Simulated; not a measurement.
Single-point calculation, with input and output: CoNiO2 (part 1 of 2)

CoNiO2 (16 atoms in the cell), computed with DFT PBE+U, scalar-relativistic, plane waves, PAW, Ueff = 3.32 eV on Co d; Ueff = 6.2 eV on Ni d, spin-polarised.

The structure was built on a prototype by a generator; it need not be a known phase. Figures and captions count atoms from 1; the log counts them from 0 in places.

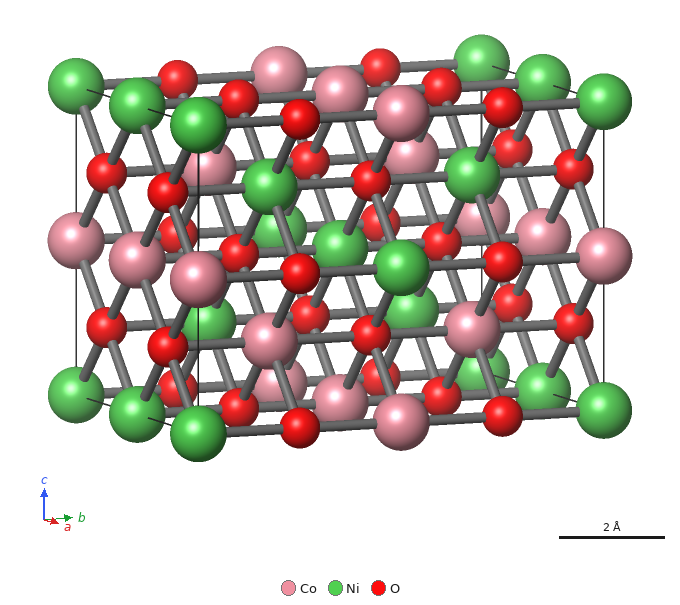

*The structure (ball-and-stick view of the cell 2 times as large as that of the calculation, set on its symmetry axes, seen slightly off an axis).*

The input:
```yaml
crystal:
  lattice:
    - [0.0, -4.21740164, -4.21740164]
    - [-4.21740164, -4.21740164, 0.0]
    - [-4.21740164, 0.0, -4.21740164]
  atoms:
    - { symbol: Co, position: [0.5, 0.5, 0.5], spin: 3.0 }
    - { symbol: Co, position: [0.5, 0.0, 0.5], spin: 3.0 }
    - { symbol: Co, position: [0.5, 0.5, 0.0], spin: 3.0 }
    - { symbol: Ni, position: [0.5, 0.0, 0.0], spin: 2.0 }
    - { symbol: Ni, position: [0.0, 0.5, 0.5], spin: 2.0 }
    - { symbol: Co, position: [0.0, 0.0, 0.5], spin: 3.0 }
    - { symbol: Ni, position: [0.0, 0.5, 0.0], spin: 2.0 }
    - { symbol: Ni, position: [0.0, 0.0, 0.0], spin: 2.0 }
    - { symbol: O, position: [0.25, 0.25, 0.25] }
    - { symbol: O, position: [0.25, 0.75, 0.25] }
    - { symbol: O, position: [0.25, 0.25, 0.75] }
    - { symbol: O, position: [0.25, 0.75, 0.75] }
    - { symbol: O, position: [0.75, 0.25, 0.25] }
    - { symbol: O, position: [0.75, 0.75, 0.25] }
    - { symbol: O, position: [0.75, 0.25, 0.75] }
    - { symbol: O, position: [0.75, 0.75, 0.75] }
basis:
  ecutwfc: 420
kpoints:
  mp_grid: { grid: [4, 4, 4] }
hamiltonian:
  xc: pbe
  hubbard:
    sites:
      - { species: Co, l: d, u_eff: 3.32 }
      - { species: Ni, l: d, u_eff: 6.2 }
scf:
  occupations: { method: gaussian, width: 0.1 }
  lower_state_search: "off"
output:
  forces: true
  stress: true
  eigenvalues: true
  populations: true
magnetization:
  spin_polarized: true
```

Launch command:
```bash
dft run input.yaml --threads 8 --pin off --max-ram 22528MiB --backend cpu --events-out ev --progress --plain --runs-dir out
```

Log:
```
Co: projections on atomic orbitals take those of the free atom [Ne] 3s2 3p6 3d7 4s2, of charge +0.00 (hamiltonian.pseudopotentials.projection_atoms); the dataset's partial waves leave at most 1.4e-6 of an orbital's norm unspanned inside its sphere
Ni: projections on atomic orbitals take those of the free atom [Ne] 3s2 3p6 3d8 4s2, of charge +0.00 (hamiltonian.pseudopotentials.projection_atoms); the dataset's partial waves leave at most 1.6e-6 of an orbital's norm unspanned inside its sphere
O: projections on atomic orbitals take those of the free atom [He] 2s2 2p4, of charge +0.00 (hamiltonian.pseudopotentials.projection_atoms); the dataset's partial waves leave at most 1.9e-8 of an orbital's norm unspanned inside its sphere
Engine: dft, x86_64-unknown-linux-gnu
Pseudopotentials: kind: paw
Pseudopotential: Co, paw, valence charge 17, recommended cutoff 420 eV (normal), Co.paw
Pseudopotential: Ni, paw, valence charge 18, recommended cutoff 420 eV (normal), Ni.paw
Pseudopotential: O, paw, valence charge 6, recommended cutoff 420 eV (normal), O.paw
Functional definition: PBE
  parameter kappa = 0.804
  parameter beta = 0.06672455060314922
  exchange = pbe_x(kappa = kappa, mu = beta*pi^2/3)
  correlation = pbe_c(beta = beta)
Crystal: 16 atoms, lattice volume = 150.025 Å³
Basis set: ecut = 420 eV, 2891 PW (Γ), exchange–correlation on 80×80×80 points (8 copies of the dense FFT grid, shifted against one another)
Bands: 125, of which v1, the nominal top of the filled ones, is band 94 counted from 1 (93 counted from 0)
Symmetry: 8 space group operations
Space group: Imma (ITA 74), of the structure as read, at distance tolerance 5.3e-5 Å
Magnetic group: BNS 74.554 (UNI 652), of the structure as read, at distance tolerance 5.3e-5 Å
k-points: 18 of 64
Non-local potential: Co, projectors of the file, l = 0: 3, l = 1: 2, l = 2: 3, l = 3: 1
Non-local potential: Ni, projectors of the file, l = 0: 3, l = 1: 2, l = 2: 3, l = 3: 1
Non-local potential: O, projectors of the file, l = 0: 2, l = 1: 2, l = 2: 1
PAW form: soft (Blöchl's): semilocal exchange-correlation on the pseudo side does not see the compensation charge
PAW one-centre angular grid: Co, 590 points (default); XC on 64 Gauss nodes
PAW one-centre angular grid: Ni, 590 points (default); XC on 64 Gauss nodes
PAW one-centre angular grid: O, 110 points (default); XC on 64 Gauss nodes
Initial density: superposition of atomic densities (chi_scale 0.1, normalization cell, long waves kept (reshape's long-wave potential 0.00 eV rms))
Starting moments: Σ|m| = 20 μB on 8 of 16 sites
Initial wavefunctions: pseudopotential atomic-orbital guess
Functional: x = pbe(κ = 0.804, μ = 0.2195149727645171), c = pbe(β = 0.06672455060314922)
SCF iter   1: F=—  HF=-48390.790692 eV  |F-HF|=—  |Δ(HF+E_count)|=         —  Δρ=3.68e-1 (↑1.01e-1 ↓3.68e-1)  dr2=2.28e2  dr2_m=3.41e1  M=8.636 μB ∫|m|=8.644 μB  β_m=0.30  ethr=3.10e-3  ⟨swp⟩=5.1  Hψ=14065  notcnv=0  defer=56
preconditioner: auto → Kerker (q_TF=auto, 2.833 Å⁻¹)  [metal: Δε(μ)=0.003 eV  Ē_g=13.336 eV  σ=0.100 eV  W_gap=0.02  n_scr=58 (ndim 8)  ℏωp=33.8 eV  f_vac=0.000  D(μ)=18.80/eV (n_scr^D=282)]
spin=Collinear: Kerker preconditioning applied to the charge; magnetization (m = ρ↑ − ρ↓) channel mixes plain (no charge-response kernel on spin).
SCF iter   2: F=—  HF=-48372.449306 eV  |F-HF|=—  |Δ(HF+E_count)|=    1.83e1  Δρ=1.77e-1 (↑7.20e-2 ↓1.77e-1)  dr2=5.55e1  dr2_m=1.11e1  M=20.000 μB ∫|m|=20.044 μB  β_m=0.30  ethr=3.10e-3  ⟨swp⟩=4.0  Hψ=10603  notcnv=0  defer=692
Mixer restart at iter 2: flushing history
spin-set hold released at iteration 2 (the charge has settled, or the pull on large starting moments outlasts its swing): the magnetisation degrees of freedom join the quasi-Newton model from the next iteration; the mixer history was flushed
SCF iter   3: F=—  HF=-48374.050483 eV  |F-HF|=—  |Δ(HF+E_count)|=    1.60e0  Δρ=2.12e-1 (↑4.89e-2 ↓2.12e-1)  dr2=6.57e1  dr2_m=1.32e1  M=18.220 μB ∫|m|=18.245 μB  β_m=0.24  ethr=3.10e-3  ⟨swp⟩=2.9  Hψ=9260  notcnv=0  defer=623
SCF iter   4: F=—  HF=-48372.788610 eV  |F-HF|=—  |Δ(HF+E_count)|=    1.26e0  Δρ=1.31e-1 (↑3.71e-2 ↓1.31e-1)  dr2=2.32e1  dr2_m=6.15e0  M=19.997 μB ∫|m|=20.028 μB  β_m=0.28  ethr=3.10e-3  ⟨swp⟩=2.7  Hψ=9083  notcnv=0  defer=623
SCF iter   5: F=—  HF=-48375.868483 eV  |F-HF|=—  |Δ(HF+E_count)|=    3.08e0  Δρ=1.61e-1 (↑2.80e-2 ↓1.61e-1)  dr2=3.71e1  dr2_m=8.45e0  M=19.950 μB ∫|m|=19.985 μB  β_m=0.06  ethr=3.10e-3  ⟨swp⟩=2.4  Hψ=6136  notcnv=0  defer=623
SCF iter   6: F=—  HF=-48376.335046 eV  |F-HF|=—  |Δ(HF+E_count)|=   4.67e-1  Δρ=7.15e-2 (↑2.29e-2 ↓7.15e-2)  dr2=5.95e0  dr2_m=1.94e0  M=19.953 μB ∫|m|=19.990 μB  β_m=0.12  ethr=3.10e-3  ⟨swp⟩=2.0  Hψ=5018  notcnv=0  defer=620
SCF iter   7: F=—  HF=-48379.488754 eV  |F-HF|=—  |Δ(HF+E_count)|=    3.15e0  Δρ=1.01e-1 (↑1.87e-2 ↓1.01e-1)  dr2=1.44e1  dr2_m=3.21e0  M=19.994 μB ∫|m|=20.051 μB  β_m=0.11  ethr=3.10e-3  ⟨swp⟩=2.1  Hψ=5125  notcnv=0  defer=620
SCF iter   8: F=—  HF=-48380.680538 eV  |F-HF|=—  |Δ(HF+E_count)|=    1.19e0  Δρ=3.66e-2 (↑1.35e-2 ↓3.66e-2)  dr2=1.11e0  dr2_m=3.99e-1  M=19.818 μB ∫|m|=19.878 μB  β_m=0.27  ethr=3.10e-3  ⟨swp⟩=2.0  Hψ=5120  notcnv=0  defer=617
SCF iter   9: F=—  HF=-48381.910067 eV  |F-HF|=—  |Δ(HF+E_count)|=    1.23e0  Δρ=3.04e-2 (↑7.51e-3 ↓3.04e-2)  dr2=5.65e-1  dr2_m=2.83e-1  M=19.717 μB ∫|m|=19.781 μB  β_m=0.55  ethr=5.92e-4  ⟨swp⟩=2.2  Hψ=6806  notcnv=0  defer=611
SCF iter  10: F=—  HF=-48382.879558 eV  |F-HF|=—  |Δ(HF+E_count)|=   9.69e-1  Δρ=3.01e-2 (↑5.08e-3 ↓3.01e-2)  dr2=5.13e-1  dr2_m=3.06e-1  M=19.991 μB ∫|m|=20.048 μB  β_m=0.63  ethr=3.00e-4  ⟨swp⟩=2.1  Hψ=5492  notcnv=0  defer=600
SCF iter  11: F=—  HF=-48383.682401 eV  |F-HF|=—  |Δ(HF+E_count)|=   8.03e-1  Δρ=2.45e-2 (↑5.88e-3 ↓2.45e-2)  dr2=5.94e-1  dr2_m=1.77e-1  M=20.000 μB ∫|m|=20.052 μB  β_m=0.67  ethr=2.73e-4  ⟨swp⟩=2.0  Hψ=8070  notcnv=0  defer=600
SCF iter  12: F=—  HF=-48383.812554 eV  |F-HF|=—  |Δ(HF+E_count)|=   1.30e-1  Δρ=2.40e-2 (↑2.55e-3 ↓2.40e-2)  dr2=5.84e-1  dr2_m=1.86e-1  M=20.000 μB ∫|m|=20.052 μB  β_m=0.84  ethr=2.73e-4  ⟨swp⟩=2.0  Hψ=7032  notcnv=0  defer=596
SCF iter  13: F=—  HF=-48383.957175 eV  |F-HF|=—  |Δ(HF+E_count)|=   1.45e-1  Δρ=1.93e-2 (↑2.72e-3 ↓1.93e-2)  dr2=4.17e-1  dr2_m=1.35e-1  M=20.000 μB ∫|m|=20.050 μB  β_m=0.92  ethr=2.73e-4  ⟨swp⟩=2.0  Hψ=6459  notcnv=0  defer=596
SCF iter  14: F=—  HF=-48384.101846 eV  |F-HF|=—  |Δ(HF+E_count)|=   1.45e-1  Δρ=1.72e-2 (↑2.48e-3 ↓1.72e-2)  dr2=4.24e-1  dr2_m=9.93e-2  M=20.000 μB ∫|m|=20.050 μB  β_m=0.93  ethr=2.22e-4  ⟨swp⟩=2.0  Hψ=5496  notcnv=0  defer=592
SCF iter  15: F=—  HF=-48384.077256 eV  |F-HF|=—  |Δ(HF+E_count)|=   2.46e-2  Δρ=1.45e-2 (↑1.38e-3 ↓1.45e-2)  dr2=2.89e-1  dr2_m=8.06e-2  M=20.000 μB ∫|m|=20.052 μB  β_m=0.38  ethr=2.22e-4  ⟨swp⟩=1.5  Hψ=4436  notcnv=0  defer=592
SCF iter  16: F=—  HF=-48384.095021 eV  |F-HF|=—  |Δ(HF+E_count)|=   1.78e-2  Δρ=7.71e-3 (↑2.44e-3 ↓7.71e-3)  dr2=9.27e-2  dr2_m=2.88e-2  M=20.000 μB ∫|m|=20.057 μB  β_m=0.85  ethr=1.54e-4  ⟨swp⟩=2.0  Hψ=5612  notcnv=0  defer=596
SCF iter  17: F=—  HF=-48384.144214 eV  |F-HF|=—  |Δ(HF+E_count)|=   4.92e-2  Δρ=3.86e-3 (↑2.78e-3 ↓3.86e-3)  dr2=4.04e-2  dr2_m=2.33e-3  M=20.000 μB ∫|m|=20.061 μB  β_m=0.78  ethr=4.93e-5  ⟨swp⟩=2.0  Hψ=7778  notcnv=0  defer=596
SCF iter  18: F=—  HF=-48384.142935 eV  |F-HF|=—  |Δ(HF+E_count)|=   1.28e-3  Δρ=2.38e-3 (↑9.82e-4 ↓2.38e-3)  dr2=5.89e-3  dr2_m=1.64e-3  M=20.000 μB ∫|m|=20.061 μB  β_m=0.89  ethr=2.15e-5  ⟨swp⟩=2.0  Hψ=8003  notcnv=0  defer=596
SCF iter  19: F=—  HF=-48384.156432 eV  |F-HF|=—  |Δ(HF+E_count)|=   1.35e-2  Δρ=1.89e-3 (↑8.17e-4 ↓1.89e-3)  dr2=4.34e-3  dr2_m=8.37e-4  M=20.000 μB ∫|m|=20.062 μB  β_m=0.94  ethr=3.13e-6  ⟨swp⟩=2.0  Hψ=7852  notcnv=0  defer=598
SCF iter  20: F=—  HF=-48384.163344 eV  |F-HF|=—  |Δ(HF+E_count)|=   6.91e-3  Δρ=1.34e-3 (↑5.12e-4 ↓1.34e-3)  dr2=1.68e-3  dr2_m=5.05e-4  M=20.000 μB ∫|m|=20.062 μB  β_m=0.97  ethr=2.31e-6  ⟨swp⟩=2.0  Hψ=7366  notcnv=0  defer=600
SCF iter  21: F=—  HF=-48384.169754 eV  |F-HF|=—  |Δ(HF+E_count)|=   6.41e-3  Δρ=1.20e-3 (↑5.32e-4 ↓1.20e-3)  dr2=1.77e-3  dr2_m=3.38e-4  M=20.000 μB ∫|m|=20.064 μB  β_m=0.99  ethr=8.95e-7  ⟨swp⟩=2.0  Hψ=7236  notcnv=0  defer=600
SCF iter  22: F=—  HF=-48384.175414 eV  |F-HF|=—  |Δ(HF+E_count)|=   5.66e-3  Δρ=8.90e-4 (↑5.79e-4 ↓8.90e-4)  dr2=1.46e-3  dr2_m=1.73e-4  M=20.000 μB ∫|m|=20.064 μB  β_m=0.99  ethr=8.95e-7  ⟨swp⟩=2.0  Hψ=7363  notcnv=0  defer=600
SCF iter  23: F=—  HF=-48384.178275 eV  |F-HF|=—  |Δ(HF+E_count)|=   2.86e-3  Δρ=5.62e-4 (↑3.94e-4 ↓5.62e-4)  dr2=8.37e-4  dr2_m=4.54e-5  M=20.000 μB ∫|m|=20.065 μB  β_m=1.00  ethr=7.75e-7  ⟨swp⟩=2.0  Hψ=7093  notcnv=0  defer=600
SCF iter  24: F=—  HF=-48384.178795 eV  |F-HF|=—  |Δ(HF+E_count)|=   5.19e-4  Δρ=5.28e-4 (↑3.66e-4 ↓5.28e-4)  dr2=5.33e-4  dr2_m=4.05e-5  M=20.000 μB ∫|m|=20.065 μB  β_m=0.88  ethr=4.45e-7  ⟨swp⟩=2.0  Hψ=7454  notcnv=0  defer=601
SCF iter  25: F=—  HF=-48384.179020 eV  |F-HF|=—  |Δ(HF+E_count)|=   2.26e-4  Δρ=2.63e-4 (↑1.35e-4 ↓2.63e-4)  dr2=9.66e-5  dr2_m=1.31e-5  M=20.000 μB ∫|m|=20.065 μB  β_m=0.94  ethr=2.84e-7  ⟨swp⟩=2.0  Hψ=7178  notcnv=0  defer=601
SCF iter  26: F=—  HF=-48384.179226 eV  |F-HF|=—  |Δ(HF+E_count)|=   2.05e-4  Δρ=2.47e-4 (↑1.67e-4 ↓2.47e-4)  dr2=1.16e-4  dr2_m=6.93e-6  M=20.000 μB ∫|m|=20.065 μB  β_m=0.86  ethr=5.14e-8  ⟨swp⟩=2.0  Hψ=7243  notcnv=0  defer=601
SCF iter  27: F=—  HF=-48384.179262 eV  |F-HF|=—  |Δ(HF+E_count)|=   3.61e-5  Δρ=1.17e-4 (↑4.91e-5 ↓1.17e-4)  dr2=1.66e-5  dr2_m=3.12e-6  M=20.000 μB ∫|m|=20.065 μB  β_m=0.93  ethr=5.14e-8  ⟨swp⟩=2.0  Hψ=7293  notcnv=0  defer=601
SCF iter  28: F=—  HF=-48384.179300 eV  |F-HF|=—  |Δ(HF+E_count)|=   3.87e-5  Δρ=7.32e-5 (↑3.39e-5 ↓7.32e-5)  dr2=6.42e-6  dr2_m=1.34e-6  M=20.000 μB ∫|m|=20.065 μB  β_m=0.97  ethr=8.83e-9  ⟨swp⟩=2.0  Hψ=7165  notcnv=0  defer=601
SCF iter  29: F=—  HF=-48384.179311 eV  |F-HF|=—  |Δ(HF+E_count)|=   1.05e-5  Δρ=5.73e-5 (↑3.26e-5 ↓5.73e-5)  dr2=4.90e-6  dr2_m=6.04e-7  M=20.000 μB ∫|m|=20.065 μB  β_m=0.98  ethr=3.42e-9  ⟨swp⟩=2.0  Hψ=7347  notcnv=0  defer=601
SCF iter  30: F=—  HF=-48384.179318 eV  |F-HF|=—  |Δ(HF+E_count)|=   6.80e-6  Δρ=5.14e-5 (↑3.13e-5 ↓5.14e-5)  dr2=4.22e-6  dr2_m=4.13e-7  M=20.000 μB ∫|m|=20.065 μB  β_m=0.99  ethr=2.61e-9  ⟨swp⟩=2.0  Hψ=7267  notcnv=0  defer=601
SCF iter  31: F=—  HF=-48384.179323 eV  |F-HF|=—  |Δ(HF+E_count)|=   5.73e-6  Δρ=3.33e-5 (↑1.74e-5 ↓3.33e-5)  dr2=1.25e-6  dr2_m=2.84e-7  M=20.000 μB ∫|m|=20.065 μB  β_m=1.00  ethr=2.25e-9  ⟨swp⟩=2.0  Hψ=7132  notcnv=0  defer=601
SCF iter  32: F=—  HF=-48384.179327 eV  |F-HF|=—  |Δ(HF+E_count)|=   4.00e-6  Δρ=2.69e-5 (↑9.42e-6 ↓2.69e-5)  dr2=5.34e-7  dr2_m=2.13e-7  M=20.000 μB ∫|m|=20.065 μB  β_m=1.00  ethr=6.63e-10  ⟨swp⟩=2.0  Hψ=7132  notcnv=0  defer=601
SCF iter  33: F=—  HF=-48384.179330 eV  |F-HF|=—  |Δ(HF+E_count)|=   2.87e-6  Δρ=2.58e-5 (↑9.01e-6 ↓2.58e-5)  dr2=5.50e-7  dr2_m=1.81e-7  M=20.000 μB ∫|m|=20.065 μB  β_m=1.00  ethr=2.84e-10  ⟨swp⟩=2.0  Hψ=7171  notcnv=0  defer=601
SCF iter  34: F=—  HF=-48384.179334 eV  |F-HF|=—  |Δ(HF+E_count)|=   3.76e-6  Δρ=2.28e-5 (↑6.62e-6 ↓2.28e-5)  dr2=4.03e-7  dr2_m=1.46e-7  M=20.000 μB ∫|m|=20.065 μB  β_m=1.00  ethr=2.84e-10  ⟨swp⟩=2.1  Hψ=7135  notcnv=0  defer=601
SCF iter  35: F=—  HF=-48384.179337 eV  |F-HF|=—  |Δ(HF+E_count)|=   2.62e-6  Δρ=2.15e-5 (↑8.63e-6 ↓2.15e-5)  dr2=4.38e-7  dr2_m=1.17e-7  M=20.000 μB ∫|m|=20.065 μB  β_m=0.45  ethr=2.14e-10  ⟨swp⟩=2.0  Hψ=7204  notcnv=0  defer=601
SCF iter  36: F=—  HF=-48384.179340 eV  |F-HF|=—  |Δ(HF+E_count)|=   3.81e-6  Δρ=1.66e-5 (↑2.79e-6 ↓1.66e-5)  dr2=1.73e-7  dr2_m=8.42e-8  M=20.000 μB ∫|m|=20.065 μB  β_m=0.49  ethr=2.14e-10  ⟨swp⟩=2.1  Hψ=7215  notcnv=0  defer=601
SCF iter  37: F=—  HF=-48384.179345 eV  |F-HF|=—  |Δ(HF+E_count)|=   4.37e-6  Δρ=1.16e-5 (↑2.17e-6 ↓1.16e-5)  dr2=8.71e-8  dr2_m=4.05e-8  M=20.000 μB ∫|m|=20.065 μB  β_m=1.00  ethr=5.32e-11  ⟨swp⟩=10.7  Hψ=23481  notcnv=0
SCF iter  38: F=—  HF=-48384.179348 eV  |F-HF|=—  |Δ(HF+E_count)|=   2.76e-6  Δρ=1.04e-5 (↑7.39e-6 ↓1.04e-5)  dr2=2.32e-7  dr2_m=1.27e-8  M=20.000 μB ∫|m|=20.065 μB  β_m=0.92  ethr=4.63e-11  ⟨swp⟩=5.8  Hψ=18467  notcnv=0
SCF iter  39: F=-48384.179348 eV  HF=-48384.179348 eV  |F-HF|=4.74e-8  |Δ(HF+E_count)|=   5.40e-8  Δρ=6.48e-6 (↑3.76e-6 ↓6.48e-6)  dr2=6.50e-8  dr2_m=6.58e-9  M=20.000 μB ∫|m|=20.065 μB  ethr=4.63e-11  ⟨swp⟩=2.6  Hψ=15917  notcnv=0
SCF 1 converged in 39 iterations: F = -48384.179348 eV  dr2 = 6.50e-8
  greatest PAW one-centre occupation: 1.004 electrons in one spin orbital (limit 2), on the Co atom at site 1 (counted from 0), in its partial waves of l = 1
```

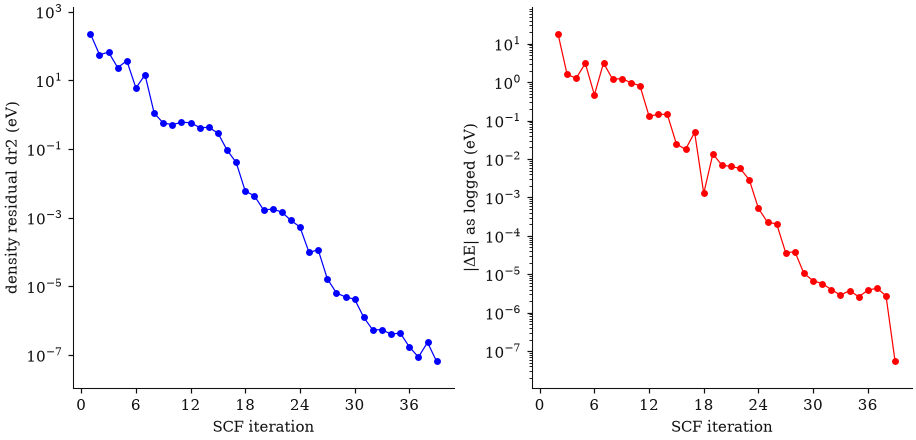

*Convergence of the self-consistent field: density residual dr2 and size of the energy change against the SCF iteration.*

The residual falls unevenly and jumps up by a factor of two or more 2 times on the way down.

Cost: the PBE+U single point behind this (16 atoms in its input) took 12 s on 8 threads of Intel Xeon 6975P-C (Granite Rapids), with a peak memory of 1.5 GiB. The host was shared, and the program was a development build.
